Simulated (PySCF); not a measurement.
# NMR shielding calculation of C$_{6}$H$_{13}$N

System: C$_{6}$H$_{13}$N.
Method: GIAO PBE0/pcSseg-1 NMR shielding, non-relativistic, gas phase (PySCF 2.14.0).

The geometry comes from this level: GFN2-xTB, coordinate held. Figures and captions count atoms from 1; the log counts them from 0 in places.

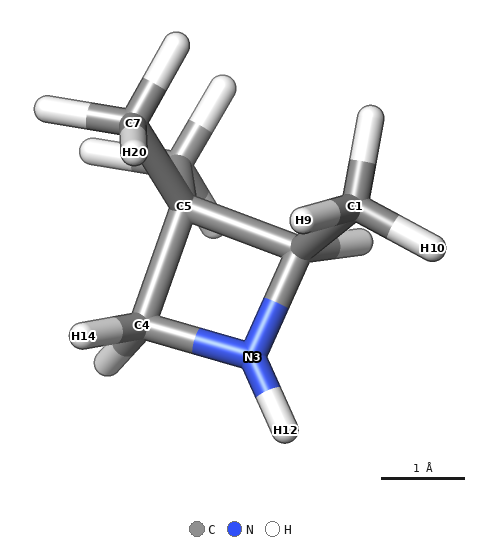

*The structure (stick view, seen at a tilt; atoms are numbered from 1 in the order of the input).*

Key numbers:

```csv
quantity,value
outcome,converged
total energy,−290.790182 hartree
HOMO,−5.58 eV
LUMO,1.50 eV
dipole moment,0.04 D
"isotropic shielding, C",119.3 to 164.0 ppm
"isotropic shielding, N",249.6 ppm
"isotropic shielding, H",27.8 to 31.8 ppm
hardware,"1 CPU thread, shared host"
wall time,41 s
peak memory,0.86 GiB
```

The input:
```
{"job": {"kind": "nmr", "xc": "PBE0", "basis": "pcSseg-1", "every": 1, "pop": false}, "charge": 0, "multiplicity": 1}
C      1.739453     0.309542    -1.168950
C      0.815401    -0.591156    -0.353894
N      1.186025    -0.773307     1.019210
C     -0.007475    -0.229213     1.591836
C     -0.537505    -0.009295     0.155114
C     -1.730293    -0.886643    -0.198427
C     -0.827562     1.442041    -0.191247
H      1.266378     0.589929    -2.106315
H      1.994697     1.208251    -0.614957
H      2.659982    -0.225075    -1.392928
H      0.681688    -1.535683    -0.909111
H      2.007279    -1.154792     1.439039
H     -0.597180    -0.931823     2.197551
H      0.136143     0.693262     2.173770
H     -2.616532    -0.557957     0.341292
H     -1.934107    -0.830242    -1.266199
H     -1.532868    -1.923993     0.061420
H     -1.012442     1.551810    -1.257331
H     -1.712586     1.777006     0.346451
H      0.002420     2.085166     0.085261
```

The first line tells a small driver script what to run in PySCF; the rest is the geometry in Å.

Launched with:
```bash
OMP_NUM_THREADS=1 python <driver script> task.json out
```

The program's output:
```
coarse grid: 15640 points
cycle   1  E = -290.6888962356  dE =  8.072e-01  |g| = 4.720e-01  |ddm| = 3.811e+00
cycle   2  E = -290.6745588857  dE =  1.434e-02  |g| = 5.464e-01  |ddm| = 9.542e-01
cycle   3  E = -290.7476563108  dE = -7.310e-02  |g| = 4.903e-02  |ddm| = 5.451e-01
cycle   4  E = -290.7480183510  dE = -3.620e-04  |g| = 2.649e-02  |ddm| = 6.438e-02
cycle   5  E = -290.7481710135  dE = -1.527e-04  |g| = 2.880e-03  |ddm| = 2.417e-02
cycle   6  E = -290.7481725094  dE = -1.496e-06  |g| = 1.139e-03  |ddm| = 3.998e-03
final grid: 148080 points
cycle   7  E = -290.7901557868  dE = -5.343e-05  |g| = 9.977e-03  |ddm| = 3.990e-02
cycle   8  E = -290.7901445272  dE =  1.126e-05  |g| = 1.206e-02  |ddm| = 2.175e-02
cycle   9  E = -290.7901816468  dE = -3.712e-05  |g| = 8.475e-04  |ddm| = 1.245e-02
cycle  10  E = -290.7901817954  dE = -1.486e-07  |g| = 2.218e-04  |ddm| = 9.310e-04
cycle  11  E = -290.7901818065  dE = -1.111e-08  |g| = 3.823e-05  |ddm| = 1.994e-04
cycle  12  E = -290.7901818068  dE = -2.708e-10  |g| = 1.855e-05  |ddm| = 6.562e-05
```

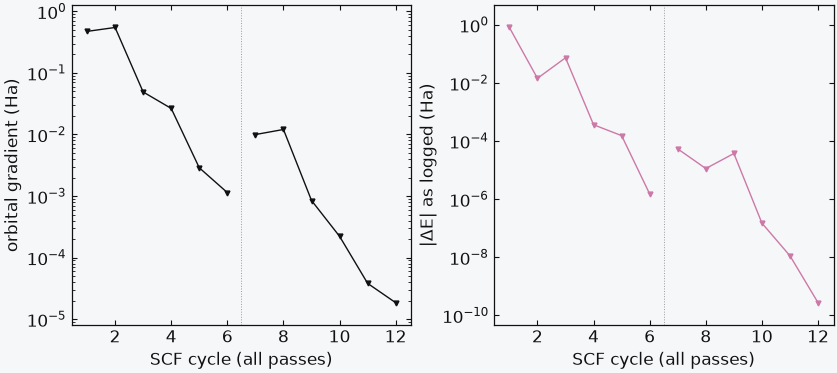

*Convergence of the self-consistent field: orbital gradient and size of the energy change against the SCF cycle. The dotted line marks the change from a coarse to the final integration grid.*

The first 6 cycles use a coarse grid, the final grid takes over at cycle 7, and the field converges after 12 cycles in all.

```
converged SCF energy = -290.7901818068

GIAO shielding tensors (ppm)
atom      isotropic    diamagn.    paramagn.     s11        s22        s33       span
  0 C      164.038     247.608     -83.569    146.755    160.971    184.388     37.633
  1 C      119.303     244.244    -124.941    106.614    112.588    138.708     32.094
  2 N      249.593     325.029     -75.436    181.287    255.081    312.409    131.122
  3 C      124.001     245.465    -121.464    111.020    116.475    144.508     33.488
  4 C      149.698     249.113     -99.415    141.181    145.760    162.152     20.971
  5 C      155.913     245.500     -89.587    137.678    146.308    183.752     46.074
  6 C      162.889     245.481     -82.592    148.125    157.301    183.242     35.117
  7 H       30.740      30.631       0.109     26.448     28.947     36.827     10.379
  8 H       30.641      30.968      -0.326     26.720     30.302     34.901      8.181
  9 H       30.509      29.270       1.239     26.601     28.084     36.842     10.241
 10 H       27.799      32.453      -4.654     24.481     27.830     31.086      6.605
 11 H       31.798      34.533      -2.735     23.315     28.970     43.110     19.795
 12 H       27.923      30.873      -2.950     25.171     26.131     32.466      7.295
 13 H       27.934      30.937      -3.003     25.162     26.079     32.560      7.398
 14 H       30.598      30.023       0.575     26.565     28.491     36.739     10.174
 15 H       30.626      30.401       0.224     26.744     28.764     36.369      9.625
 16 H       30.184      30.477      -0.292     26.008     28.232     36.313     10.305
 17 H       30.885      30.754       0.131     27.787     27.990     36.878      9.092
 18 H       30.851      30.055       0.796     26.808     28.901     36.844     10.037
 19 H       30.223      30.952      -0.729     25.659     29.252     35.758     10.099
```

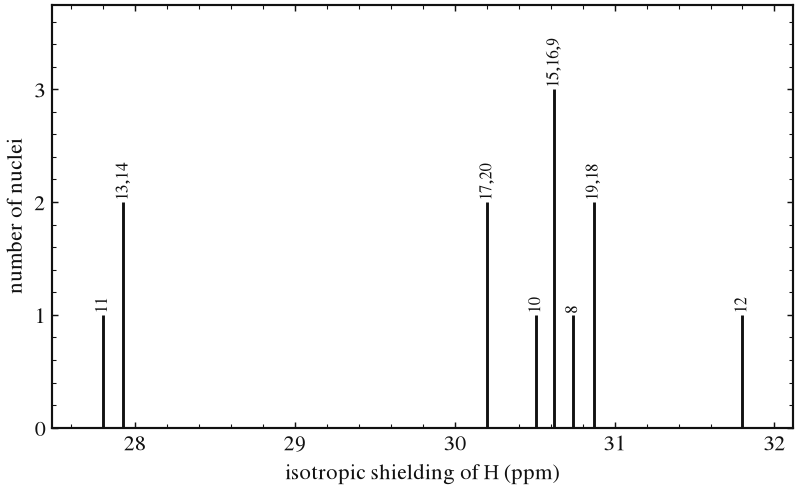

*Isotropic shieldings of the hydrogen nuclei in this fixed geometry, labelled by atom number; shielding grows to the right, so chemical shift grows to the left.*

The least shielded is H11 (27.8 ppm), the most shielded H12 (31.8 ppm).

Hardware used: one thread of Intel Xeon Platinum 8488C. The machine was shared with other jobs.
